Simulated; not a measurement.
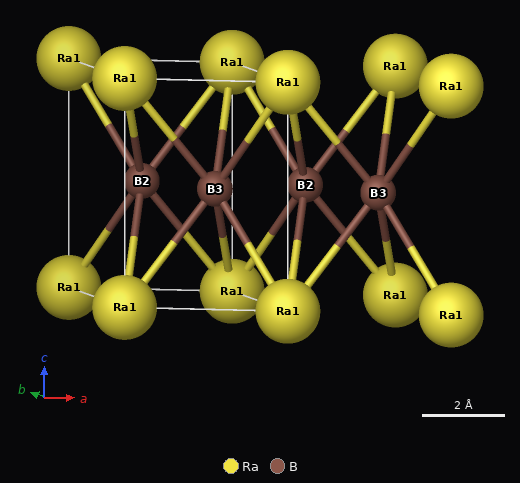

Figure 1. The structure as given in the input (ball-and-stick view of the cell of the calculation, repeated 2 × 1 × 1, seen slightly off an axis; atoms are numbered from 1 in the order of the input).

# RaB2: geometry relaxation

System: RaB2 (3 atoms in the cell).
Method: DFT PBE, scalar-relativistic, plane waves, PAW, no spin polarisation.

The structure was built on a prototype by a generator; it need not be a known phase. It belongs to a series of runs on one base structure; here: volume 27.011 Å³/atom. Figures and captions count atoms from 1; the log counts them from 0 in places.

### Input
```yaml
crystal:
  lattice:
    - [4.0672076422, 0.0, 0.0]
    - [-2.0336038211, 3.5223051406, 0.0]
    - [0.0, 0.0, 5.6564667922]
  atoms:
    - { symbol: Ra, position: [0.0, 0.0, 0.0] }
    - { symbol: B, position: [0.3333333333, 0.6666666667, 0.5] }
    - { symbol: B, position: [0.6666666667, 0.3333333333, 0.5] }
basis:
  ecutwfc: 600
  ecutrho_ratio: 5
kpoints:
  mp_grid: { grid: [6, 6, 4] }
hamiltonian:
  xc: pbe
scf:
  occupations: { method: gaussian, width: 0.05 }
output:
  forces: true
  stress: true
  eigenvalues: true
relax:
  f_tol: 0.04
  max_steps: 40
  cell: { stress_tol: 0.4, fix: [volume] }
```

Run on 2 threads of Intel Xeon @ 2.50GHz (Skylake/Cascade Lake), 12 GiB of memory available, shared host.

Launched with:
```bash
dft run input.yaml --threads 2 --pin off --max-ram 3072MiB --backend cpu --events-out ev --progress --plain --runs-dir out
```

### Output
```
Engine: dft, x86_64-unknown-linux-gnu
Pseudopotentials: kind: paw
Pseudopotential: Ra, paw, valence charge 20, recommended cutoff 540 eV (normal), Ra.paw
Pseudopotential: B, paw, valence charge 3, recommended cutoff 420 eV (normal), B.paw
Functional definition: PBE
  parameter kappa = 0.804
  parameter beta = 0.06672455060314922
  exchange = pbe_x(kappa = kappa, mu = beta*pi^2/3)
  correlation = pbe_c(beta = beta)
Crystal: 3 atoms, lattice volume = 81.034 Å³
Basis set: ecut = 600 eV, 2681 PW (Γ), exchange–correlation on 80×80×108 points (8 copies of the dense FFT grid, shifted against one another)
Bands: 17, of which v1, the nominal top of the filled ones, is band 13 counted from 1 (12 counted from 0)
Symmetry: 24 space group operations
Space group: P6/mmm (ITA 191), of the structure as read, at distance tolerance 4.3e-5 Å
k-points: 21 of 144
Non-local potential: Ra, projectors of the file, l = 0: 3, l = 1: 3, l = 2: 3, l = 3: 3
Non-local potential: B, projectors of the file, l = 0: 2, l = 1: 2, l = 2: 1
PAW form: soft (Blöchl's): semilocal exchange-correlation on the pseudo side does not see the compensation charge
PAW one-centre angular grid: Ra, 590 points (default); XC on 64 Gauss nodes
PAW one-centre angular grid: B, 110 points (default); XC on 64 Gauss nodes
Initial density: superposition of atomic densities (chi_scale 0.1, normalization cell, long waves kept (reshape's long-wave potential 0.02 eV rms))
Initial wavefunctions: pseudopotential atomic-orbital guess
Functional: x = pbe(κ = 0.804, μ = 0.2195149727645171), c = pbe(β = 0.06672455060314922)
SCF iter   1: F=—  HF=-15665.913291 eV  |F-HF|=—  |Δ(HF+E_count)|=         —  Δρ=1.92e-2  dr2=2.15e-1  ethr=3.10e-3  ⟨swp⟩=6.9  Hψ=2129  notcnv=0
preconditioner: auto → Resta (q_TF=auto, 2.257 Å⁻¹)  ε∞=3.8  [insulator: Δε(μ)=0.123 eV  Ē_g=9.149 eV  σ=0.050 eV  W_gap=0.89  n_scr=22 (ndim 8)  ℏωp=15.4 eV  f_vac=0.000  D(μ)=0.99/eV (n_scr^D=2)  ε∞_Penn≈3.8]
SCF iter   2: F=—  HF=-15665.922910 eV  |F-HF|=—  |Δ(HF+E_count)|=   9.62e-3  Δρ=1.12e-2  dr2=7.99e-2  ethr=8.26e-4  ⟨swp⟩=2.0  Hψ=566  notcnv=0
SCF iter   3: F=—  HF=-15665.934724 eV  |F-HF|=—  |Δ(HF+E_count)|=   1.18e-2  Δρ=9.52e-4  dr2=1.25e-3  ethr=3.07e-4  ⟨swp⟩=2.6  Hψ=525  notcnv=0  defer=4
SCF iter   4: F=—  HF=-15665.935409 eV  |F-HF|=—  |Δ(HF+E_count)|=   6.85e-4  Δρ=2.33e-4  dr2=7.57e-5  ethr=4.80e-6  ⟨swp⟩=2.0  Hψ=459  notcnv=0  defer=5
SCF iter   5: F=—  HF=-15665.935469 eV  |F-HF|=—  |Δ(HF+E_count)|=   5.96e-5  Δρ=9.37e-5  dr2=1.52e-5  ethr=2.91e-7  ⟨swp⟩=2.0  Hψ=516  notcnv=0  defer=5
SCF iter   6: F=—  HF=-15665.935472 eV  |F-HF|=—  |Δ(HF+E_count)|=   3.22e-6  Δρ=1.88e-5  dr2=4.02e-7  ethr=5.85e-8  ⟨swp⟩=2.0  Hψ=432  notcnv=0  defer=5
SCF iter   7: F=-15665.935472 eV  HF=-15665.935472 eV  |F-HF|=3.93e-9  |Δ(HF+E_count)|=   4.40e-7  Δρ=4.35e-6  dr2=3.16e-8  ethr=3.85e-10  ⟨swp⟩=7.5  Hψ=2028  notcnv=0
SCF 1 converged in 7 iterations: F = -15665.935472 eV  dr2 = 3.16e-8
  greatest PAW one-centre occupation: 0.994 electrons in one spin orbital (limit 2), on the Ra atom at site 0 (counted from 0), in its partial waves of l = 2
relax step   1: F+E_penalty+E_count = -15665.93547226 eV  Δ(F+E_penalty+E_count) = +0.000e0 eV  max|allowed force component| = 4.071e-16 eV/Å  Δτ_max = 0.0000 Å  P = -13.876 GPa  Ω = 81.034 Å³  fix = [volume]  reactions: volume -13.876 GPa  (7 SCF iters, dr2 threshold 1.00e-7 eV, accepted)
Initial density: handed on by an earlier stage of this run
Initial wavefunctions: pseudopotential atomic-orbital guess (no wavefunctions were taken with the density)
iter 1 solved again at ethr=4.37e-7 eV; its pass at ethr=3.10e-3 eV (dr2=1.14e-4 eV) is discarded
SCF iter   1: F=—  HF=-15665.935468 eV  |F-HF|=—  |Δ(HF+E_count)|=         —  Δρ=4.53e-6  dr2=3.43e-8  ethr=4.37e-7  ⟨swp⟩=3.3  Hψ=3105  notcnv=0
eigensolver tolerance schedule: the retry pair's looser diagonalisation over-reported the residual by 3309.35 of it (diagonalisation noise at 0.87 of the residual, at the tolerance the schedule requests for it); recorded, not acted on — ethr = c·dr2/N_el stays at c = 1.0e-1
preconditioner: auto → Resta (q_TF=auto, 2.257 Å⁻¹)  ε∞=3.9  [insulator: Δε(μ)=0.102 eV  Ē_g=9.133 eV  σ=0.050 eV  W_gap=0.84  n_scr=22 (ndim 8)  ℏωp=15.4 eV  f_vac=0.000  D(μ)=1.33/eV (n_scr^D=2)  ε∞_Penn≈3.9]
SCF iter   2: F=—  HF=-15665.935472 eV  |F-HF|=—  |Δ(HF+E_count)|=   4.36e-6  Δρ=2.75e-6  dr2=1.01e-8  ethr=1.32e-10  ⟨swp⟩=3.7  Hψ=898  notcnv=0
SCF iter   3: F=-15665.935472 eV  HF=-15665.935472 eV  |F-HF|=5.55e-10  |Δ(HF+E_count)|=   8.15e-9  Δρ=9.69e-7  dr2=1.65e-9  ethr=7.38e-12  ⟨swp⟩=5.4  Hψ=1972  notcnv=0
SCF 2 converged in 3 iterations: F = -15665.935472 eV  dr2 = 1.65e-9
relax step   2: F+E_penalty+E_count = -15665.93547227 eV  Δ(F+E_penalty+E_count) = -1.128e-8 eV  max|allowed force component| = 2.961e-16 eV/Å  Δτ_max = 0.0000 Å  P = -13.876 GPa  Ω = 81.034 Å³  fix = [volume]  reactions: volume -13.876 GPa  stress off target by 2.85e-1 GPa on what of the cell is left free  SCF on the basis re-selected at this cell (its energy is not comparable with the rows above)  (3 SCF iters)
```

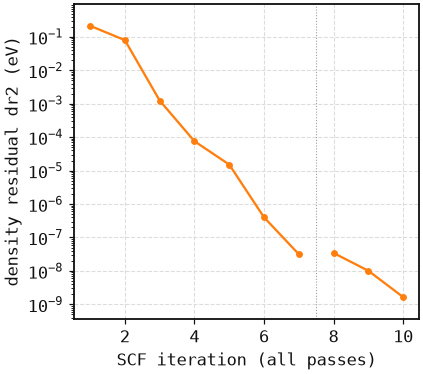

Figure 2. Convergence of the self-consistent field: density residual dr2 against the SCF iteration. The dotted lines part the SCF passes of the relaxation: geometry steps, rejected trials and re-solves on a re-selected basis. The passes take 7 and 3 iterations.

```
basis re-selected at this cell: Δ(F+E_penalty+E_count) = -1.128e-8 eV, ΔP = -0.000 GPa vs the last step (what re-selecting the basis moved, of the pressure what is left beyond the Pulay correction that the steps carried, after the strain that the cell walked since its last selection, with what the two solves' SCF thresholds leave and, on support functions, any second-order correction that the steps lacked; it is no measure of the basis error at this ecutwfc). This SCF's stress stands 2.85e-1 GPa from its target on what of the cell is left free (relax.cell.stress_tol is 4.00e-1 GPa) and its largest allowed force component is 2.96e-16 eV/Å (relax.f_tol is 4.00e-2 eV/Å): within both
SCF converged after 3 iterations
Free energy (F): -15665.935472 eV
Harris-Foulkes:  -15665.935472 eV  (|F-HF|=5.55e-10)
Internal energy: -15665.933812 eV  (E = F + TS)
E sigma→0 (E₀):  -15665.934642 eV
Entropy (-TS):   -0.001660 eV (-0.553 meV/atom)
Fermi energy:    7.352930 eV
--- Per-component energies (eV) ---
  E_band       = -608.717568
  E_kinetic    = 395.137617
  E_local      = -3354.174230  (includes V_loc(G=0)·N_el)
  E_nonlocal   = 510.043955
  E_hartree    = 1262.787634
  E_xc         = -653.347881
  E_vxc        = -258.847354  (∫ρ·V_xc dr)
  E_paw        = -11584.598211  (= ΣΔE_a)
  E_vpaw       = -426.452118  (= ΣTr[D̂ρ^β])
  E_aug_tail   = 0.000231  (compensation charges beyond the density's cutoff)
  E_ewald      = -2241.782926
  E_smearing   = -0.001660  (= −TS)
  E_closure    = 0.000000  (closes the sum)
  Σ components = -15665.935472   (vs F -15665.935472, Δ=0.00e0)
--- Forces (eV/Å), atoms counted from 1 ---
  atom   1  Ra     0.00000000    -0.00000000     0.00000000
  atom   2  B     -0.00000000    -0.00000000    -0.00000000
  atom   3  B      0.00000000     0.00000000     0.00000000
  max |Σ_I F_I| component: 1.72e-29 eV/Å
--- Stress (GPa, compression-positive) ---
      -14.018137       0.000000       0.000000
        0.000000     -14.018137       0.000000
        0.000000       0.000000     -13.591158
  P = ⅓ Tr σ = -13.8758 GPa (-138.758 kbar)
--- Band table (eV; the first three rows and the last of 21) ---
  k-point 0: bands = ["-57.0221", "-57.0221", "-56.9611", "-56.9611", "-56.9491", "-22.9963", "-4.6264", "-4.2356", "-4.2356", "-0.3938", "6.4341", "6.5444", "7.5663", "7.5663", "8.1090", "10.8245", "10.8245"]
  k-point 1: bands = ["-57.0221", "-57.0221", "-56.9611", "-56.9611", "-56.9491", "-22.9961", "-4.7078", "-4.2341", "-4.2341", "-0.0769", "5.0373", "7.6396", "7.6396", "7.8137", "8.1828", "10.5339", "10.5339"]
  k-point 2: bands = ["-57.0221", "-57.0221", "-56.9611", "-56.9611", "-56.9491", "-22.9958", "-4.7835", "-4.2327", "-4.2327", "0.2855", "4.3048", "7.7219", "7.7219", "8.2670", "8.4159", "10.2674", "10.2674"]
  k-point 20: bands = ["-57.0217", "-57.0217", "-56.9611", "-56.9611", "-56.9488", "-22.8984", "-5.1500", "-5.1500", "-4.3826", "2.0960", "2.0960", "5.6893", "7.7222", "7.7222", "11.3538", "11.3538", "11.3902"]
--- Relaxed structure (1 steps of the walk, 1 accepted, 1 SCFs on fresh bases) ---
  F+E_penalty+E_count = -15665.93547227 eV   max|allowed force component| = 2.961e-16 eV/Å   (the final SCF, on the basis selected at the relaxed cell)
  cell:  # Å, volume = 81.0342 Å³
    - [4.067207642193412, 0.0, 0.0]
    - [-2.033603821096706, 3.5223051406057047, 0.0]
    - [0.0, 0.0, 5.6564667922]
  atoms:
    - { symbol: Ra, position: [0.0, 0.0, 0.0] }
    - { symbol: B, position: [0.3333333333333333, 0.6666666666666666, 0.5000000000000001] }
    - { symbol: B, position: [0.6666666666666666, 0.3333333333333333, 0.5000000000000001] }
```

### Trajectory as extended XYZ (Å, eV, eV/Å), 2 frames, from step=1 to step=2
```
3
Lattice="4.0672 0.0000 0.0000 -2.0336 3.5223 0.0000 0.0000 0.0000 5.6565" Properties=species:S:1:pos:R:3:forces:R:3 step=1 energy=-15665.93547 pressure_GPa=-13.88
Ra    0.0000    0.0000    0.0000    0.0000   0.0000   0.0000
B     0.0000    2.3482    2.8282    0.0000   0.0000   0.0000
B     2.0336    1.1741    2.8282    0.0000   0.0000   0.0000
3
Lattice="4.0672 0.0000 0.0000 -2.0336 3.5223 0.0000 0.0000 0.0000 5.6565" Properties=species:S:1:pos:R:3:forces:R:3 step=2 energy=-15665.93547 pressure_GPa=-13.88
Ra    0.0000    0.0000    0.0000    0.0000   0.0000   0.0000
B     0.0000    2.3482    2.8282    0.0000   0.0000   0.0000
B     2.0336    1.1741    2.8282    0.0000   0.0000   0.0000
```

### Summary

```csv
quantity,value
outcome,converged
space group (tolerance 0.01 Å),P6/mmm (191)
electrons treated,26
free energy,−15665.9355 eV
Fermi energy,7.353 eV
gap on the k-point mesh,none (metallic)
pressure,−13.88 GPa
final volume,81.03 Å³
largest force (length of the vector) at the end,under 0.001 eV/Å
final cell,"a = 4.067 Å, b = 4.067 Å, c = 5.656 Å, α = 90.00°, β = 90.00°, γ = 120.00°"
wall time,6.4 s (CPU time 12 s)
peak memory,0.59 GiB
```

Spin–orbit coupling is left out, which matters for Ra. The cell is under a tension of 13.9 GPa at this level, so it is not at its volume of zero pressure.
